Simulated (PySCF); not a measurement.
```xyz
22

C    -0.4024    2.6500    0.1275
C    -0.6467    1.4775    0.6903
C    -0.0771    0.1592    0.2952
N    -0.9441   -0.8555    0.8516
C    -2.0212   -1.4337    0.0931
C    -0.8465   -2.2407    0.4952
C     0.3303    0.0703   -1.2008
C     1.8575    0.2405   -1.0787
Si    1.7909    0.0047    0.8154
H     0.2536    2.7671   -0.7187
H    -0.8556    3.5538    0.4978
H    -1.3032    1.4188    1.5487
H    -2.1346   -1.1727   -0.9540
H    -2.9565   -1.5465    0.6258
H    -0.1478   -2.5603   -0.2716
H    -0.9350   -2.9321    1.3235
H     0.0872   -0.9056   -1.6195
H    -0.1545    0.8263   -1.8185
H     2.1821    1.2326   -1.3861
H     2.4230   -0.4789   -1.6679
H     2.1706   -1.3250    1.2897
H     2.3196    1.0696    1.6603
```

Geometry: GFN2-xTB.

Theory: PBE0/pcSseg-1, SCF density, gas phase, non-relativistic (PySCF 2.14.0).

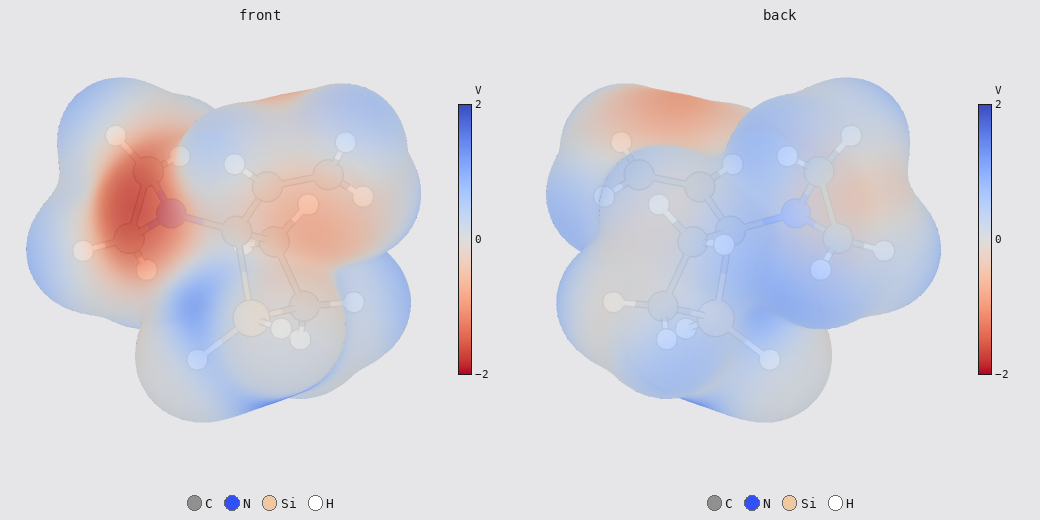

C7H13NSi. The electrostatic potential painted on the density surface at 0.002 e/bohr³, seen from the front and from behind; red is negative and blue positive.

Which sites attract a positive test charge, and which a negative one?

Answer. A positive charge is drawn to the negative regions and a negative charge to the positive ones. The most negative region (about −1.6 V) lies over N4, the most positive (about +1.2 V) over Si9. N4 is a likely acceptor of a hydrogen bond.

How polar is the molecule by this calculation?

Answer. Its dipole moment is 1.29 D.

Time and hardware: the PBE0/pcSseg-1 NMR shielding run behind this (22 atoms in its input) took 1.7 min (wall time) on one thread of Arm Neoverse N1, with a peak memory of 1.1 GiB. The host was shared with other jobs, which can slow a run.
